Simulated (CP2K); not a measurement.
# CH7AlSn (SMILES [CH3][AlH][SnH3]), step by step

Aim: a geometry optimisation (singlet CH7AlSn, AM1), then energy and forces (triplet CH7AlSn, AM1), then a structure relaxation (triplet CH7AlSn, AM1), then energy and forces (singlet CH7AlSn, AM1) of CH7AlSn. 

The results are computed with CP2K 2026.2.

2 further runs of the same task are left out: 2 set aside as unsound or not needed.

### 1 The system as given

CH7AlSn: 10 atoms, total charge 0, spin state singlet. As SMILES, `[CH3][AlH][SnH3]`. The shape comes from GFN2-xTB, which is rough for such elements, and wasn't checked as a minimum. The run starts from this shape.

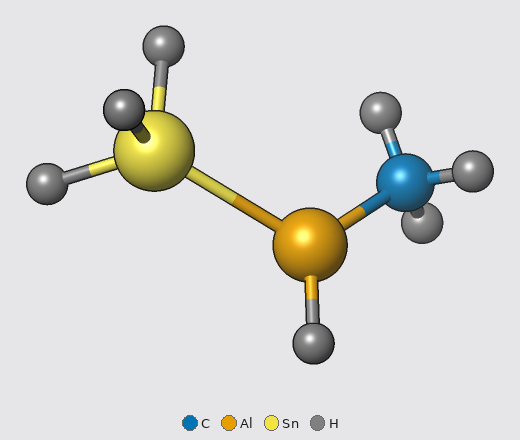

Viewed from a chosen angle; carbon blue, aluminium amber, tin yellow, hydrogen grey.

### 2 A geometry optimisation at AM1 (run 1)

calc.inp

```
&GLOBAL
  PROJECT_NAME calc
  RUN_TYPE GEO_OPT
  PRINT_LEVEL LOW
&END GLOBAL

&MOTION
  &GEO_OPT
    OPTIMIZER BFGS
    MAX_ITER 100
    MAX_FORCE 4.5E-04
    RMS_FORCE 3.0E-04
  &END GEO_OPT
  &PRINT
    &TRAJECTORY
      &EACH
        GEO_OPT 1
      &END EACH
    &END TRAJECTORY
    &FORCES ON
      &EACH
        GEO_OPT 1
      &END EACH
    &END FORCES
    &RESTART OFF
    &END RESTART
    &RESTART_HISTORY OFF
    &END RESTART_HISTORY
  &END PRINT
&END MOTION

&FORCE_EVAL
  METHOD QS
  &DFT
    &QS
      METHOD AM1
      EPS_DEFAULT 1.0E-10
      &SE
        &COULOMB
          CUTOFF [angstrom] 50
          RC_RANGE [angstrom] 0
        &END COULOMB
        &EXCHANGE
          CUTOFF [angstrom] 50
          RC_RANGE [angstrom] 0
        &END EXCHANGE
      &END SE
    &END QS
    # no periodic images
    &POISSON
      PERIODIC NONE
      POISSON_SOLVER ANALYTIC
    &END POISSON
    &SCF
      SCF_GUESS ATOMIC
      EPS_SCF 1.0E-06
      MAX_SCF 100
      ADDED_MOS 2
      &DIAGONALIZATION
        ALGORITHM STANDARD
      &END DIAGONALIZATION
      &MIXING
        METHOD DIRECT_P_MIXING
        ALPHA 0.4
      &END MIXING
    &END SCF
    &PRINT
      &MOMENTS
        PERIODIC F
        REFERENCE COM
        MAX_MOMENT 1
      &END MOMENTS
      &MULLIKEN OFF
      &END MULLIKEN
      &HIRSHFELD OFF
      &END HIRSHFELD
    &END PRINT
  &END DFT
  &SUBSYS
    &CELL
      ABC 20.9 21.1 20.7
      PERIODIC NONE
    &END CELL
    &COORD
      C      8.869205    12.039395     9.533040
      Al    10.468145    10.909225     9.285480
      Sn    11.396065     9.678195    11.413100
      H      9.050005    13.093865     9.290710
      H      8.525915    12.008705    10.576700
      H      8.021795    11.724015     8.911980
      H     11.276435    10.635105     7.998270
      H     11.389515     8.006135    11.600790
      H     10.379175    10.092335    12.701730
      H     12.878205    10.036375    12.123710
    &END COORD
  &END SUBSYS
&END FORCE_EVAL
```

Started as:

```console
$ OMP_NUM_THREADS=1 cp2k.psmp -i calc.inp > calc.out 2>&1
```

Output:

```text
CP2K| version string:                                       CP2K version 2026.2
 CP2K| Input file name                                                  calc.inp

 GLOBAL| Basis set file name                                           BASIS_SET
 GLOBAL| Potential file name                                           POTENTIAL
 GLOBAL| Coordinate file name                                      __STD_INPUT__
 GLOBAL| Method name                                                        CP2K
 GLOBAL| Project name                                                       calc
 GLOBAL| Run type                                                        GEO_OPT
 GLOBAL| FFT library                                                       FFTW3
 GLOBAL| Diagonalization library                                       ScaLAPACK
 GLOBAL| Global print level                                                  LOW
 GLOBAL| Total number of message passing processes                             1
 GLOBAL| Number of threads for this process                                    1
 GLOBAL| CPU model name                                                  UNKNOWN

 GENERATE|  Preliminary Number of Bonds generated:                             0
 GENERATE|  Achieved consistency in connectivity generation.

                                   2008 - 2015

 SEMIEMPIRICAL|                             Coulomb Integral cutoff/taper values
 SEMIEMPIRICAL| Cutoff [a.u.]                                             94.486
 SEMIEMPIRICAL| Taper  [a.u.]                                             94.486
 SEMIEMPIRICAL| Range  [a.u.]                                              0.000

 SEMIEMPIRICAL|                            Exchange Integral cutoff/taper values
 SEMIEMPIRICAL| Cutoff [a.u.]                                             94.486
 SEMIEMPIRICAL| Taper  [a.u.]                                             94.486
 SEMIEMPIRICAL| Range  [a.u.]                                              0.000

 TOTAL NUMBERS AND MAXIMUM NUMBERS

  Total number of            - Atomic kinds:                                   4
                             - Atoms:                                         10
                             - Shell sets:                                    13
                             - Shells:                                        13
                             - Primitive Cartesian functions:                 78
                             - Cartesian basis functions:                     19
                             - Spherical basis functions:                     19

  Maximum angular momentum of the orbital basis functions:                     1

 SCF PARAMETERS         Density guess:                                    ATOMIC
                        --------------------------------------------------------
                        max_scf:                                             100
                        max_scf_history:                                       0
                        max_diis:                                              4
                        --------------------------------------------------------
                        eps_scf:                                        1.00E-06
                        eps_scf_history:                                0.00E+00
                        eps_diis:                                       1.00E-01
                        eps_eigval:                                     1.00E-05
                        --------------------------------------------------------
                        level_shift [a.u.]:                             0.000000
                        added MOs                                         2    0
                        --------------------------------------------------------
                        Mixing method:                           DIRECT_P_MIXING
                        --------------------------------------------------------
                        No outer SCF

 BFGS| Use rational function optimization for step estimation:                NO
 BFGS| Use model Hessian for initial guess:                                  YES
 BFGS| Restart Hessian:                                                       NO
 BFGS| Trust radius:                                                       0.472

 *******************************************************************************
 ***                     STARTING GEOMETRY OPTIMIZATION                      ***
 ***                                   BFGS                                  ***
 *******************************************************************************

 Extrapolation method: initial_guess

 Number of electrons:                                                         18
 Number of occupied orbitals:                                                  9
 Number of molecular orbitals:                                                11

 Number of orbital functions:                                                 19
 Number of independent orbital functions:                                     19

 SCF WAVEFUNCTION OPTIMIZATION

[... 32 lines left out ...]
 SE_DIPOLE| Dipole type                                             non-periodic
[... 53 lines left out ...]
  Heat of formation [kcal/mol]:                                43.20151771881396
[... 25 lines left out ...]
 OPT| Convergence limit for RMS step size                           0.0015000000
[... 48 lines left out ...]
  Total energy [eV]:                                         -355.85005919052583
[... 25 lines left out ...]
 OPT| Maximum step size is converged                                          NO
[... 46 lines left out ...]
  *** SCF run converged in    13 steps ***
[... 31 lines left out ...]
 OPT| Convergence limit for maximum step size                       0.0030000000
[... 31 lines left out ...]
  Step     Update method      Time    Convergence         Total energy    Change
[... 37 lines left out ...]
 OPT| Total energy [hartree]                                      -13.0850338441
[... 22 lines left out ...]
 OPT| RMS gradient is converged                                               NO
[... 49 lines left out ...]
 SE_DIPOLE| Derivative [a.u.]       0.00000000       0.00000000       0.00000000
[... 28 lines left out ...]
 OPT| Convergence limit for RMS gradient                            0.0003000000
[... 47 lines left out ...]
 SE_DIPOLE| Moment [Debye]          0.52269842      -0.43535141       0.13418971
[... 26 lines left out ...]
 OPT| Maximum gradient is converged                                           NO
[... 50 lines left out ...]
 SE_DIPOLE| Moment [a.u.]           0.19869713      -0.16451249       0.04690327
[... 26 lines left out ...]
 OPT| Convergence limit for maximum gradient                        0.0004500000
[... 47 lines left out ...]
 SE_DIPOLE| Dipole type                                             non-periodic
[... 24 lines left out ...]
 OPT| RMS step size is converged                                              NO
[... 49 lines left out ...]
  Heat of formation [kcal/mol]:                                32.41343159609058
[... 25 lines left out ...]
 OPT| Convergence limit for RMS step size                           0.0015000000
[... 46 lines left out ...]
  Total energy [eV]:                                         -356.10087462931381
[... 25 lines left out ...]
 OPT| Maximum step size is converged                                          NO
[... 42 lines left out ...]
  *** SCF run converged in     9 steps ***
[... 31 lines left out ...]
 OPT| Convergence limit for maximum step size                       0.0030000000
[... 31 lines left out ...]
  Step     Update method      Time    Convergence         Total energy    Change
[... 34 lines left out ...]
 OPT| Total energy [hartree]                                      -13.0865588388
[... 22 lines left out ...]
 OPT| RMS gradient is converged                                               NO
[... 46 lines left out ...]
 SE_DIPOLE| Derivative [a.u.]       0.00000000       0.00000000       0.00000000
[... 28 lines left out ...]
 OPT| Convergence limit for RMS gradient                            0.0003000000
[... 45 lines left out ...]
 SE_DIPOLE| Moment [Debye]          0.61704413      -0.49909851       0.12451022
[... 26 lines left out ...]
 OPT| Maximum gradient is converged                                           NO
[... 47 lines left out ...]
 SE_DIPOLE| Moment [a.u.]           0.23906373      -0.19240133       0.04406837
[... 26 lines left out ...]
 OPT| Convergence limit for maximum gradient                        0.0004500000
[... 48 lines left out ...]
 SE_DIPOLE| Dipole type                                             non-periodic
[... 24 lines left out ...]
 OPT| RMS step size is converged                                              NO
[... 46 lines left out ...]
  Heat of formation [kcal/mol]:                                32.21764461815255
[... 25 lines left out ...]
 OPT| Convergence limit for RMS step size                           0.0015000000
[... 46 lines left out ...]
  Total energy [eV]:                                         -356.10722046129018
[... 25 lines left out ...]
 OPT| Maximum step size is converged                                          NO
[... 43 lines left out ...]
  *** SCF run converged in    10 steps ***
[... 6 lines left out ...]
  Total energy [eV]:                                         -356.10724551325569

  Atomic reference energy [eV]:                               357.50423829775355
  Heat of formation [kcal/mol]:                                32.21542148015159

 SE_DIPOLE| Dipole type                                             non-periodic
 SE_DIPOLE| Moment [a.u.]           0.23406120      -0.19068833       0.05186544
 SE_DIPOLE| Moment [Debye]          0.59492418      -0.48468135       0.13182877
 SE_DIPOLE| Derivative [a.u.]       0.00000000       0.00000000       0.00000000

 ENERGY| Total FORCE_EVAL ( QS ) energy [hartree]            -13.086701043594832

 OPT| **************************************************************************
 OPT| Step number                                                             19
 OPT| Optimization method                                                   BFGS
 OPT| Total energy [hartree]                                      -13.0867010436
 OPT| Effective energy change [hartree]                            -0.0000009206
 OPT| Predicted energy change [hartree]                            -0.0000007020
 OPT| Scaling factor                                                0.0000000000
 OPT| Step size                                                     0.0023967534
 OPT| Trust radius                                                  0.4724315332
 OPT| Decrease in energy                                                     YES
 OPT| Used time [s]                                                        0.022
 OPT|
 OPT| Maximum step size                                             0.0023967534
 OPT| Convergence limit for maximum step size                       0.0030000000
 OPT| Maximum step size is converged                                         YES
 OPT|
 OPT| RMS step size                                                 0.0011373532
 OPT| Convergence limit for RMS step size                           0.0015000000
 OPT| RMS step size is converged                                             YES
 OPT|
 OPT| Maximum gradient                                              0.0000858528
 OPT| Convergence limit for maximum gradient                        0.0004500000
 OPT| Maximum gradient is converged                                          YES
 OPT|
 OPT| RMS gradient                                                  0.0000342610
 OPT| Convergence limit for RMS gradient                            0.0003000000
 OPT| RMS gradient is converged                                              YES
 OPT| **************************************************************************
 OPT| Estimated peak process memory after this step [MiB]                    139

 *******************************************************************************
 ***                    GEOMETRY OPTIMIZATION COMPLETED                      ***
 *******************************************************************************

 write_final_structure: Optimization converged, writing XYZ file gladly:
  calc-FINAL-1_19.xyz

 write_final_structure: Optimization converged, writing CIF file gladly:
  calc-FINAL-1_19.cif

 write_final_structure: Done!

                    Reevaluating energy at the minimum

 Extrapolation method: ASPC

 Number of electrons:                                                         18
 Number of occupied orbitals:                                                  9
 Number of molecular orbitals:                                                11

 Number of orbital functions:                                                 19
 Number of independent orbital functions:                                     19

 SCF WAVEFUNCTION OPTIMIZATION

  Step     Update method      Time    Convergence         Total energy    Change
  ------------------------------------------------------------------------------
     1 P_Mix/Diag. 0.40E+00    0.0     0.00010991       -13.0867009194 -1.31E+01
     2 P_Mix/Diag. 0.40E+00    0.0     0.00008761       -13.0867009517 -3.23E-08
     3 DIIS/Diag.  0.17E-04    0.0     0.00013072       -13.0867009778 -2.61E-08
     4 DIIS/Diag.  0.39E-05    0.0     0.00000608       -13.0867010434 -6.56E-08
     5 DIIS/Diag.  0.69E-05    0.0     0.00001515       -13.0867010431  3.09E-10
     6 DIIS/Diag.  0.71E-06    0.0     0.00000283       -13.0867010436 -4.90E-10
     7 DIIS/Diag.  0.45E-06    0.0     0.00000070       -13.0867010436 -9.37E-12

  *** SCF run converged in     7 steps ***

  Core-core repulsion energy [eV]:                            702.02828124277755
  Core Hamiltonian energy [eV]:                              -503.90396676068542
  Two-electron integral energy [eV]:                        -1108.46311999052705
  Electronic energy [eV]:                                   -1058.13552675594906

  Total energy [eV]:                                         -356.10724551317139

  Atomic reference energy [eV]:                               357.50423829775355
  Heat of formation [kcal/mol]:                                32.21542148209559

 SE_DIPOLE| Dipole type                                             non-periodic
 SE_DIPOLE| Moment [a.u.]           0.23406295      -0.19069030       0.05186803
 SE_DIPOLE| Moment [Debye]          0.59492862      -0.48468635       0.13183536
 SE_DIPOLE| Derivative [a.u.]       0.00000000       0.00000000       0.00000000

 ENERGY| Total FORCE_EVAL ( QS ) energy [hartree]            -13.086701043591766

 MEMORY| Estimated peak process memory [MiB]                                 139

 -------------------------------------------------------------------------------
 -                                                                             -
 -                                T I M I N G                                  -
 -                                                                             -
 -------------------------------------------------------------------------------
 SUBROUTINE                       CALLS  ASD         SELF TIME        TOTAL TIME
                                MAXIMUM       AVERAGE  MAXIMUM  AVERAGE  MAXIMUM
 CP2K                                 1  1.0    0.003    0.003    0.495    0.495
 cp_geo_opt                           1  2.0    0.000    0.000    0.486    0.486
 geoopt_bfgs                          1  3.0    0.004    0.004    0.486    0.486
 cp_eval_at                          21  4.0    0.003    0.003    0.465    0.465
 qs_forces                           20  5.0    0.002    0.002    0.447    0.447
 qs_energies                         21  6.0    0.001    0.001    0.423    0.423
 scf_env_do_scf                      21  7.0    0.001    0.001    0.373    0.373
 scf_env_do_scf_inner_loop          219  8.0    0.010    0.010    0.372    0.372
 qs_scf_new_mos                     219  9.0    0.002    0.002    0.254    0.254
 calculate_dm_sparse                239 10.0    0.001    0.001    0.182    0.182
 cp_dbcsr_plus_fm_fm_t              239 11.0    0.002    0.002    0.181    0.181
 dbcsr_multiply_generic             239 12.0    0.008    0.008    0.136    0.136
 rebuild_ks_matrix                  239  9.7    0.000    0.000    0.098    0.098
 build_se_fock_matrix               239 10.7    0.002    0.002    0.097    0.097
 qs_ks_update_qs_env                219  9.0    0.001    0.001    0.087    0.087
 -------------------------------------------------------------------------------

 -------------------------------------------------------------------------------
```

Run time: 0.86 s. Hardware: 1 thread of Arm Neoverse N1, shared host; peak memory 0.14 GiB.

Step by step:

```csv
step,energy from the first frame kept (eV),largest force (eV/Å)
1,0.0000,1.8504
2,-0.2192,2.7418
3,-0.3953,0.3812
4,-0.4310,0.1983
5,-0.4569,0.3541
6,-0.4609,0.1739
7,-0.4633,0.0748
8,-0.4654,0.1132
9,-0.4678,0.1533
10,-0.4700,0.1092
11,-0.4714,0.0437
12,-0.4725,0.0816
13,-0.4738,0.1050
14,-0.4750,0.0779
15,-0.4757,0.0337
16,-0.4761,0.0201
17,-0.4763,0.0254
18,-0.4764,0.0140
19,-0.4764,0.0047
20,-0.4764,0.0047
```

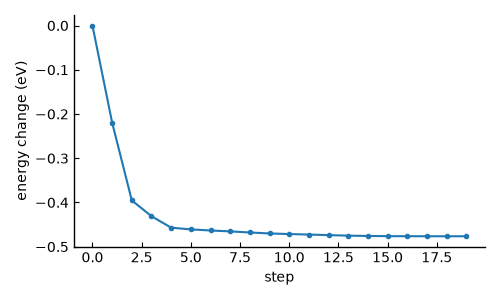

Energy along the run.

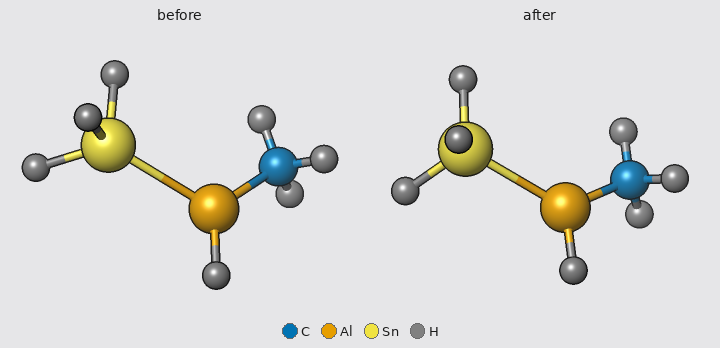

Before and after, at one scale.

After the run. Bond lengths: C1–Al2 1.768 Å, Al2–Sn3 2.469 Å, C1–H4 1.123 Å, C1–H5 1.115 Å, C1–H6 1.123 Å, Al2–H7 1.443 Å, Sn3–H8 1.624 Å, Sn3–H9 1.622 Å, Sn3–H10 1.624 Å. Some angles: C1–Al2–Sn3 126.3°, C1–Al2–H7 115.3°, Sn3–Al2–H7 118.5°, Al2–C1–H4 109.9°, Al2–C1–H5 115.3°, Al2–C1–H6 110.1°, Al2–Sn3–H8 109.1°, Al2–Sn3–H9 112.9°, Al2–Sn3–H10 109.0°, H4–C1–H5 107.4°.

(Part 1 of 4 ends here.)
